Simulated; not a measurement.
# 1 ML Fe on Re(0001), fcc site, 2 substrate layers: which magnetic order is lowest

Does 1 ML Fe on Re(0001), fcc site, 2 substrate layers prefer parallel or opposed moments?

Program: an electronic-structure code. Level of theory: PBE; plane-wave spin-polarised DFT, collinear, PAW, self-consistent single point; PAW set soft_1. Results are calculated unless marked as measured.

## Step 1: The structure

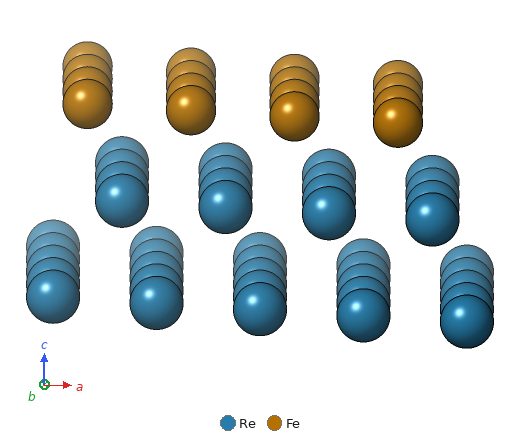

The cell as given, nearly edge on (rhenium blue, iron orange). 4×4×1 cells are drawn. Some periodic images of atoms are drawn too.

The cell holds 3 atoms: 2 Re and 1 Fe. Its edges and angles: a = 2.761 Å, b = 2.761 Å, c = 18.334 Å, α = 90.0°, β = 90.0°, γ = 120.0°. pseudomorphic film on the measured substrate lattice, hard-sphere layer spacings, unrelaxed, 14 A of vacuum. Vacuum lies along c.

## Step 2: Run 1 (ferro +)

The first start has every moment pointing the same way.

File input.yaml:

```yaml
crystal:
  lattice:
    - [2.7608, 0.0, 0.0]
    - [-1.3804, 2.390923, 0.0]
    - [0.0, 0.0, 18.334104]
  atoms:
    - { symbol: Re, position: [0.0, 0.0, 0.381802] }
    - { symbol: Re, position: [0.666667, 0.333333, 0.503384] }
    - { symbol: Fe, position: [0.333333, 0.666667, 0.618198], spin: 2.8 }
magnetization:
  spin_polarized: true
kpoints:
  mp_grid: { grid: [14, 14, 1] }
hamiltonian:
  xc: pbe
  pseudopotentials: { kind: paw, paw: { folder: soft_1 } }
scf:
  occupations: { method: fermi_dirac, width: 0.1 }
  lower_state_search: "off"
checkpoint:
  write: ground.run
  compress: false
  write_wavefunctions: false
  write_every: 100000
```

The run is started by

```console
dft run input.yaml --threads 4 --pin off --max-ram 8192MiB --backend cpu --events-out ev --progress --plain --runs-dir out
```

Numbers of over 12 decimals in the logs are rounded to 6 here.

Output:

```text
Warning: the atoms were moved onto the symmetric positions of the space group found under crystal.symmetry.tolerance 1.0e-5 (fractional; no operation is sought that the atoms, as they stand in a round, miss by more than twice it, and no atom is moved by as much as it), and the run uses the moved positions. Before a round's move an operation carried an atom to 2.76e-6 Å from where it should land, the largest such dist [...]
Engine: dft, aarch64-unknown-linux-gnu
Pseudopotentials: kind: paw
Pseudopotential: Re, paw, valence charge 15, recommended cutoff 420 eV (normal), soft_1/Re.paw
Pseudopotential: Fe, paw, valence charge 16, recommended cutoff 420 eV (normal), soft_1/Fe.paw
Functional definition: PBE
  parameter kappa = 0.804
  parameter beta = 0.066725
  exchange = pbe_x(kappa = kappa, mu = beta*pi^2/3)
  correlation = pbe_c(beta = beta)
Crystal: 3 atoms, lattice volume = 121.021 Å³
Basis set: ecut = 420 eV, 2359 PW (Γ)
Bands: 30, of which v1, the nominal top of the filled ones, is band 23 counted from 1 (22 counted from 0)
Symmetry: 6 space group operations
Space group: P3m1 (ITA 156), of the structure as read, at distance tolerance 4.9e-5 Å
Magnetic group: BNS 156.49 (UNI 1279), of the structure as read, at distance tolerance 4.9e-5 Å
k-points: 24 of 196 (time reversal used)
Non-local potential: Re, projectors of the file, l = 0: 3, l = 1: 2, l = 2: 2, l = 3: 1
Non-local potential: Fe, projectors of the file, l = 0: 3, l = 1: 2, l = 2: 3, l = 3: 1
PAW form: soft (Blöchl's): semilocal exchange-correlation on the pseudo side does not see the compensation charge
PAW one-centre angular grid: Re, 590 points (default); XC on 64 Gauss nodes
PAW one-centre angular grid: Fe, 590 points (default); XC on 64 Gauss nodes
Initial density: superposition of atomic densities (neutral atoms: chi_scale 0, normalization atom)
Starting moments: Σ|m| = 2.8 μB on 1 of 3 sites
Initial wavefunctions: pseudopotential atomic-orbital guess
Functional: x = pbe(κ = 0.804, μ = 0.219515), c = pbe(β = 0.066725)
SCF iter   1: F=—  HF=-26218.013618 eV  |F-HF|=—  |Δ(HF+E_count)|=         —  Δρ=4.97e-2 (↑2.24e-2 ↓4.97e-2)  dr2=2.54e1  dr2_m=3.62e-1  M=2.330 μB ∫|m|=2.426 μB  β_m=0.30  ethr=3.10e-3  ⟨swp⟩=8.2  Hψ=7116  notcnv=0
preconditioner: auto → LDOS  [metal: Δε(μ)=0.028 eV  Ē_g=5.464 eV  σ=0.100 eV  W_gap=0.07  n_scr=12 (ndim 8)  ℏωp=15.8 eV  f_vac=0.551  D(μ)=3.46/eV (n_scr^D=12)]
spin=Collinear: LDOS preconditioning applied to the charge; magnetization (m = ρ↑ − ρ↓) channel mixes plain (no charge-response kernel on spin).
SCF iter   2: F=—  HF=-26216.969592 eV  |F-HF|=—  |Δ(HF+E_count)|=    1.04e0  Δρ=2.39e-2 (↑1.42e-2 ↓2.39e-2)  dr2=8.37e0  dr2_m=6.48e-2  M=2.454 μB ∫|m|=2.586 μB  β_m=0.30  ethr=3.10e-3  ⟨swp⟩=2.3  Hψ=2619  notcnv=0  defer=5
SCF iter   3: F=—  HF=-26216.562294 eV  |F-HF|=—  |Δ(HF+E_count)|=   4.07e-1  Δρ=7.38e-3 (↑7.38e-3 ↓6.24e-3)  dr2=2.50e-1  dr2_m=2.55e-2  M=2.619 μB ∫|m|=2.778 μB  β_m=1.00  ethr=3.10e-3  ⟨swp⟩=2.3  Hψ=2290  notcnv=0  defer=5
SCF iter   4: F=—  HF=-26216.596811 eV  |F-HF|=—  |Δ(HF+E_count)|=   3.45e-2  Δρ=4.63e-3 (↑4.62e-3 ↓4.63e-3)  dr2=1.91e-2  dr2_m=1.94e-2  M=2.711 μB ∫|m|=2.943 μB  β_m=1.00  ethr=5.44e-4  ⟨swp⟩=2.5  Hψ=2609  notcnv=0  defer=3
SCF iter   5: F=—  HF=-26216.600884 eV  |F-HF|=—  |Δ(HF+E_count)|=   4.07e-3  Δρ=3.19e-3 (↑1.89e-3 ↓3.19e-3)  dr2=4.33e-2  dr2_m=4.36e-3  M=2.763 μB ∫|m|=3.018 μB  β_m=1.00  ethr=4.16e-5  ⟨swp⟩=2.1  Hψ=1861  notcnv=0  defer=2
SCF iter   6: F=—  HF=-26216.610800 eV  |F-HF|=—  |Δ(HF+E_count)|=   9.92e-3  Δρ=2.21e-3 (↑1.10e-3 ↓2.21e-3)  dr2=4.75e-2  dr2_m=1.16e-3  M=2.791 μB ∫|m|=3.054 μB  β_m=0.30  ethr=4.16e-5  ⟨swp⟩=1.3  Hψ=1472  notcnv=0
Mixer restart at iter 6: flushing history
spin-set hold released at iteration 6 (site moments contracting): the magnetisation degrees of freedom join the quasi-Newton model from the next iteration; the mixer history was flushed
SCF iter   7: F=—  HF=-26216.621471 eV  |F-HF|=—  |Δ(HF+E_count)|=   1.07e-2  Δρ=2.46e-3 (↑9.22e-4 ↓2.46e-3)  dr2=4.53e-2  dr2_m=1.88e-3  M=2.806 μB ∫|m|=3.071 μB  β_m=0.55  ethr=4.16e-5  ⟨swp⟩=1.3  Hψ=1498  notcnv=0
SCF iter   8: F=—  HF=-26216.633231 eV  |F-HF|=—  |Δ(HF+E_count)|=   1.18e-2  Δρ=1.43e-3 (↑4.81e-4 ↓1.43e-3)  dr2=1.57e-2  dr2_m=8.04e-4  M=2.845 μB ∫|m|=3.117 μB  β_m=0.79  ethr=4.16e-5  ⟨swp⟩=2.0  Hψ=1785  notcnv=0
SCF iter   9: F=—  HF=-26216.633394 eV  |F-HF|=—  |Δ(HF+E_count)|=   1.63e-4  Δρ=8.52e-4 (↑8.52e-4 ↓4.12e-4)  dr2=1.80e-3  dr2_m=6.68e-5  M=2.844 μB ∫|m|=3.122 μB  β_m=0.67  ethr=3.42e-5  ⟨swp⟩=1.5  Hψ=1498  notcnv=0
SCF iter  10: F=—  HF=-26216.633209 eV  |F-HF|=—  |Δ(HF+E_count)|=   1.85e-4  Δρ=5.27e-4 (↑1.90e-4 ↓5.27e-4)  dr2=2.53e-4  dr2_m=1.35e-4  M=2.835 μB ∫|m|=3.114 μB  β_m=0.83  ethr=3.91e-6  ⟨swp⟩=2.1  Hψ=1997  notcnv=0
SCF iter  11: F=—  HF=-26216.633241 eV  |F-HF|=—  |Δ(HF+E_count)|=   3.27e-5  Δρ=1.37e-4 (↑1.37e-4 ↓8.87e-5)  dr2=2.60e-5  dr2_m=1.10e-5  M=2.833 μB ∫|m|=3.112 μB  β_m=0.90  ethr=5.49e-7  ⟨swp⟩=2.4  Hψ=2004  notcnv=0
SCF iter  12: F=—  HF=-26216.633256 eV  |F-HF|=—  |Δ(HF+E_count)|=   1.51e-5  Δρ=9.35e-5 (↑3.98e-5 ↓9.35e-5)  dr2=3.49e-5  dr2_m=1.26e-6  M=2.831 μB ∫|m|=3.111 μB  β_m=0.78  ethr=5.66e-8  ⟨swp⟩=2.9  Hψ=2795  notcnv=0
SCF iter  13: F=—  HF=-26216.633255 eV  |F-HF|=—  |Δ(HF+E_count)|=   1.46e-6  Δρ=3.35e-5 (↑1.44e-5 ↓3.35e-5)  dr2=6.15e-6  dr2_m=2.47e-7  M=2.832 μB ∫|m|=3.111 μB  β_m=0.89  ethr=5.66e-8  ⟨swp⟩=2.1  Hψ=1861  notcnv=0
SCF iter  14: F=—  HF=-26216.633256 eV  |F-HF|=—  |Δ(HF+E_count)|=   7.51e-7  Δρ=1.26e-5 (↑7.40e-6 ↓1.26e-5)  dr2=8.96e-7  dr2_m=4.79e-8  M=2.832 μB ∫|m|=3.111 μB  β_m=0.77  ethr=1.34e-8  ⟨swp⟩=1.9  Hψ=1826  notcnv=0
SCF iter  15: F=-26216.633256 eV  HF=-26216.633256 eV  |F-HF|=4.96e-8  |Δ(HF+E_count)|=   2.97e-8  Δρ=5.58e-6 (↑1.81e-6 ↓5.58e-6)  dr2=7.37e-8  dr2_m=7.17e-9  M=2.832 μB ∫|m|=3.111 μB  ethr=2.17e-10  ⟨swp⟩=2.0  Hψ=4600  notcnv=0
SCF 1 converged in 15 iterations: F = -26216.633256 eV  dr2 = 7.37e-8
  greatest PAW one-centre occupation: 1.001 electrons in one spin orbital (limit 2), on the Fe atom at site 2 (counted from 0), in its partial waves of l = 1
SCF converged after 15 iterations
Magnetization: 2.8316 μB (24.4158 up, 21.5842 down)
Absolute magnetization: 3.1147 μB (∫|ρ↑−ρ↓|, with the PAW one-centre terms)
Spin contamination: 0.2344 ħ² per cell (⟨S²⟩ above its minimum at these occupations)
Per-site moments (μB) at R_I (Å): [(0.139320, 1.130396), (-0.019412, 1.089168), (2.682468, 1.089168)]
Free energy (F): -26216.633256 eV
Harris-Foulkes:  -26216.633256 eV  (|F-HF|=4.96e-8)
Internal energy: -26216.496852 eV  (E = F + TS)
E sigma→0 (E₀):  -26216.565054 eV
Entropy (-TS):   -0.136403 eV (-45.468 meV/atom)
Fermi energy:    4.642397 eV
--- Per-component energies (eV) ---
  E_band       = -1156.326831
  E_kinetic    = 1366.223333
  E_local      = -42170.938367  (includes V_loc(G=0)·N_el)
  E_nonlocal   = 454.600059
  E_hartree    = 20269.907190
  E_xc         = -818.166412
  E_vxc        = -714.778153  (∫ρ·V_xc dr)
  E_paw        = -18793.028186  (= ΣΔE_a)
  E_vpaw       = -631.280811  (= ΣTr[D̂ρ^β])
  E_aug_tail   = -0.000935  (compensation charges beyond the density's cutoff)
  E_ewald      = 13474.906466
  E_smearing   = -0.136403  (= −TS)
  E_closure    = -0.000000  (closes the sum)
  Σ components = -26216.633256   (vs F -26216.633256, Δ=0.00e0)
```

Elapsed: 9.6 s, on 4 threads of Arm Neoverse N1, shared host; peak memory 0.43 GiB; 35 s of CPU time.

Reading the cycles: dr2 is the Hartree energy of the density residual (eV), the measure of convergence; HF is the Harris–Foulkes estimate of the energy, which meets the free energy F at convergence.

Site moment by atom:

| atom | site moment (μB) |
| --- | --- |
| Re1 | 0.14 |
| Re2 | -0.02 |
| Fe3 | 2.68 |

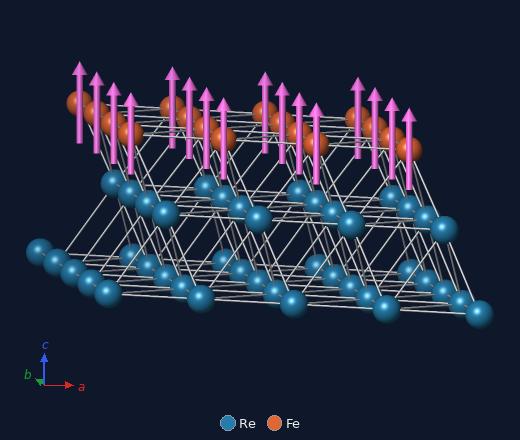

Site moment as arrows, the longest 2.68 μB. Up and down stand for the sign. Arrows give size and sign along the axis of quantisation, drawn up and down the page. 4×4×1 cells are drawn. Some periodic images of atoms are drawn too.

The run ends ferromagnetic, with moments up to 2.68 μB.

## Step 3: Start 2: antiferro q=(0,1/2,0) +−

Wavevectors q are in fractions of the reciprocal vectors of the first cell as typed.

Now an order with opposed moments, at the same cutoff and smearing.

This order needs a doubled cell of 6 atoms.

input.yaml, the sections that differ from step 2:

```yaml
crystal:
  lattice:
    - [2.7608, 0.0, 0.0]
    - [-2.7608, 4.781846, 0.0]
    - [0.0, 0.0, 18.334104]
  atoms:
    - { symbol: Re, position: [0.0, 0.0, 0.381802] }
    - { symbol: Re, position: [0.0, 0.5, 0.381802] }
    - { symbol: Re, position: [0.666667, 0.1666665, 0.503384] }
    - { symbol: Re, position: [0.666667, 0.6666665, 0.503384] }
    - { symbol: Fe, position: [0.333333, 0.3333335, 0.618198], spin: 2.8 }
    - { symbol: Fe, position: [0.333333, 0.8333335, 0.618198], spin: -2.8 }
kpoints:
  mp_grid: { grid: [14, 7, 1] }
# magnetization, hamiltonian, scf, checkpoint: as in step 2
```

Output:

```text
[...]
Crystal: 6 atoms, lattice volume = 242.042 Å³
Basis set: ecut = 420 eV, 4719 PW (Γ)
Bands: 59, of which v1, the nominal top of the filled ones, is band 46 counted from 1 (45 counted from 0)
Symmetry: 2 space group operations
[...]
k-points: 32 of 98 (time reversal used)
[...]
Starting moments: Σ|m| = 5.6 μB on 2 of 6 sites
Starting magnetic order: antiferromagnet; a translation exchanges its spin sublattices: spin-degenerate at every k-point
[...]
SCF iter   1: F=—  HF=-52435.893795 eV  |F-HF|=—  |Δ(HF+E_count)|=         —  Δρ=3.63e-2 (↑3.63e-2 ↓3.63e-2)  dr2=4.10e1  dr2_m=7.51e-1  M=0.000 μB ∫|m|=4.661 μB  β_m=0.30  ethr=3.10e-3  ⟨swp⟩=9.2  Hψ=8654  notcnv=0  defer=8
[...]
SCF iter  15: F=-52433.412184 eV  HF=-52433.412184 eV  |F-HF|=2.03e-8  |Δ(HF+E_count)|=   8.10e-8  Δρ=1.86e-6 (↑1.86e-6 ↓1.86e-6)  dr2=2.72e-8  dr2_m=3.85e-9  M=0.000 μB ∫|m|=6.016 μB  ethr=1.09e-10  ⟨swp⟩=1.3  Hψ=6278  notcnv=0
SCF 1 converged in 15 iterations: F = -52433.412184 eV  dr2 = 2.72e-8
[...]
SCF converged after 15 iterations
Magnetization: 0.0000 μB (46.0000 up, 46.0000 down)
Absolute magnetization: 6.0262 μB (∫|ρ↑−ρ↓|, with the PAW one-centre terms)
[...]
Per-site moments (μB) at R_I (Å): [(0.037363, 1.130396), (-0.037363, 1.130396), (-0.041316, 1.089167), (0.041316, 1.089167), (2.660205, 1.089167), (-2.660205, 1.089167)]
Free energy (F): -52433.412184 eV
[...]
Internal energy: -52433.163528 eV  (E = F + TS)
E sigma→0 (E₀):  -52433.287856 eV
Entropy (-TS):   -0.248657 eV (-41.443 meV/atom)
Fermi energy:    4.615528 eV
[...]
```

Wall time 22 s (4 threads); peak memory 0.91 GiB.

Site moment by atom:

| atom | site moment (μB) |
| --- | --- |
| Re1 | 0.04 |
| Re2 | -0.04 |
| Re3 | -0.04 |
| Re4 | 0.04 |
| Fe5 | 2.66 |
| Fe6 | -2.66 |

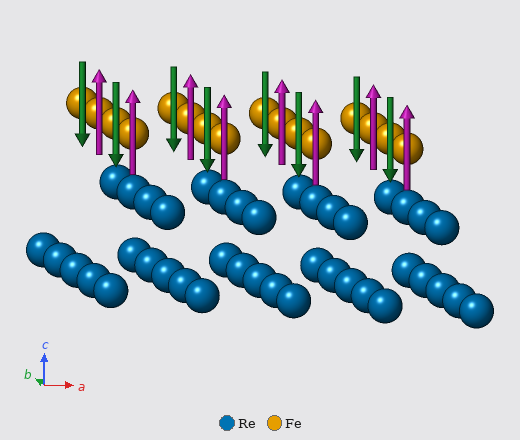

Site moment as arrows, the longest 2.66 μB. Up and down stand for the sign. Arrows give size and sign along the axis of quantisation, drawn up and down the page. The two directions have two colours. 4×2×1 cells are drawn. Some periodic images of atoms are drawn too.

The run ends antiferromagnetic, with moments up to 2.66 μB, 24.3 meV an atom below the first run in free energy.

## Step 4: Ranking

Lowest of the starts tried; no proof of the ground state. Ranking, by row:

| typed order | final state | order kept | energy over the lowest (meV an atom) | energy (meV a magnetic atom) | largest moment (μB) | net moment (μB a cell) | atoms |
| --- | --- | --- | --- | --- | --- | --- | --- |
| antiferro q=(0,1/2,0) +- | antiferromagnetic | yes | 0 | 0 | 2.66 | 0 | 6 |
| ferro + | ferromagnetic | yes | 24.28 | 72.84 | 2.682 | 2.832 | 3 |

## Step 5: Results

| Item | Value |
| --- | --- |
| lowest state found | antiferromagnetic (typed antiferro q=(0,1/2,0) +−) |
| largest site moment in that state | 2.66 μB |
| net moment a cell in that state | 0 μB |
| next state | ferromagnetic, 72.8 meV a magnetic atom higher |

Of the runs that finished, the antiferromagnetic state from the start «antiferro q=(0,1/2,0) +−» lies lowest, with moments up to 2.66 μB, 73 meV a magnetic atom below the next, a ferromagnetic state. The moments on Fe change by no more than 1 % between the orders, so they keep their size. A coupling run on the lowest state with moments reads a negative rotation (-66 meV a cell at q = (0.35, -0.40, 0.00) of its cell, a point of a coarse mesh), so another order, collinear or not, may lie lower; for orders in the ranking the self-consistent energies outweigh this reading.

What this leaves open: Only free energies at a smearing of 0.1 eV are compared; with states at the Fermi level the differences shift at zero width. Only 2 distinct collinear end states were compared; further patterns, canted and longer-period orders are not in the ranking. The program's own search for lower states was off in the run that this rests on.

[Logs and program files are shortened in this print: banners, set-up blocks, solver, clock and traceback lines can be left out without a mark of their own.]

[Logs are printed without paths, hosts, clocks, repeated set-up lines and the standing remarks that a program may print on its own settings, such as how far it seeks lower states.]

[Hosts, paths, dates, database ids (printed as entryN), source tags and the programs' standing remarks are cut or masked in the printed files.]

[Where a cell is said to come from a database of computed structures, the database is the Materials Project.]
